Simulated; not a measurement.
Input file:

```
crystal:
  periodic: [false, false, false]
  atoms:
    - {symbol: C, position_ang: [0.122525, 0.052545, -1.793134]}
    - {symbol: H, position_ang: [-0.302801, 0.913168, -1.277404]}
    - {symbol: H, position_ang: [0.974038, -0.323619, -1.226584]}
    - {symbol: H, position_ang: [0.453280, 0.353171, -2.786871]}
    - {symbol: H, position_ang: [-0.631296, -0.729589, -1.888381]}
    - {symbol: F, position_ang: [1.154574, -0.316242, 1.678764]}
    - {symbol: C, position_ang: [-0.174371, -0.105547, 1.809600]}
    - {symbol: F, position_ang: [-0.423032, 1.209108, 1.616106]}
    - {symbol: H, position_ang: [-0.698854, -0.679552, 1.041446]}
    - {symbol: H, position_ang: [-0.474065, -0.373744, 2.826457]}
basis:
  gaussian: {orbitals: "def2-TZVPPD.json"}
hamiltonian: {xc: pbe0, dispersion: d4}
output: {orbitals: {seedname: orbitals}}
```

Run with:

```sh
dft run in.yaml --threads 4 --pin off --events-out ev --progress --plain --max-ram 9574MiB
```

Geometry: PBE0-D4/def2-TZVP.

These are results of RKS PBE0-D4/def2-TZVPPD, not measurements.

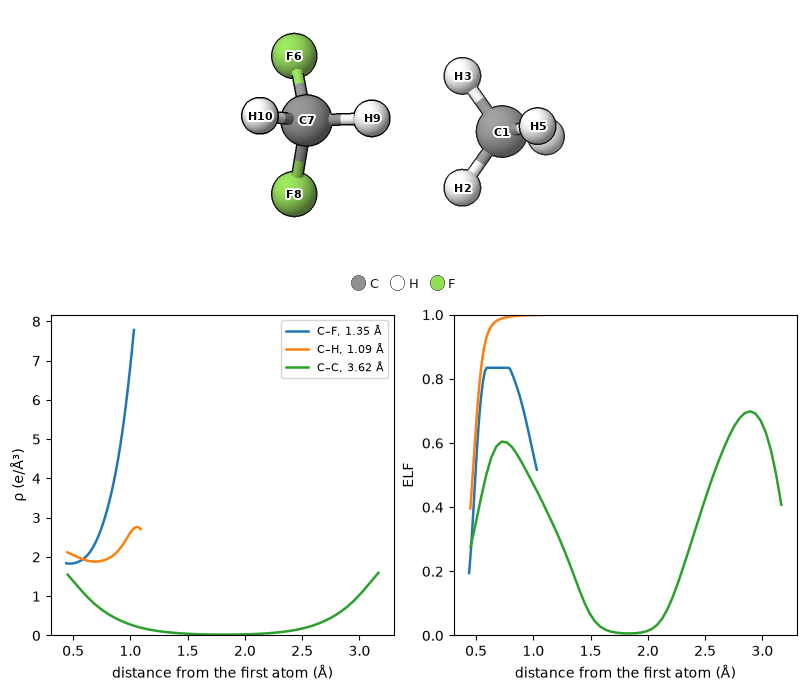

CH4···CH2F2 (SMILES C.FCF). Electron density and ELF along straight lines between neighbouring atoms. The curves leave out the atomic cores. The structure is drawn too.

**What kind of bonding do the profiles show?**

C–F (1.35 Å): the density is about 2.3 e/Å³ at the midpoint, with its minimum of 1.8 e/Å³ about 0.5 Å from C; the ELF peaks at about 0.85 between the atoms; a shared but strongly polarised pair.
C–H (1.09 Å): ρ at the midpoint is about 2 e/Å³; the ELF climbs to about 1 towards the hydrogen, as it does in any bond to H: a covalent bond by its length.
C1···C7 (3.62 Å): the density falls to about 0.02 e/Å³ on the way; the ELF dips to about 0 between them (a non-bonded, intermolecular contact).

Run time: the PBE0-D4/def2-TZVPPD run behind this (10 atoms in its input) took 2 s of wall time on 4 threads of Arm Neoverse V1. The host was shared, and the program was a development build.
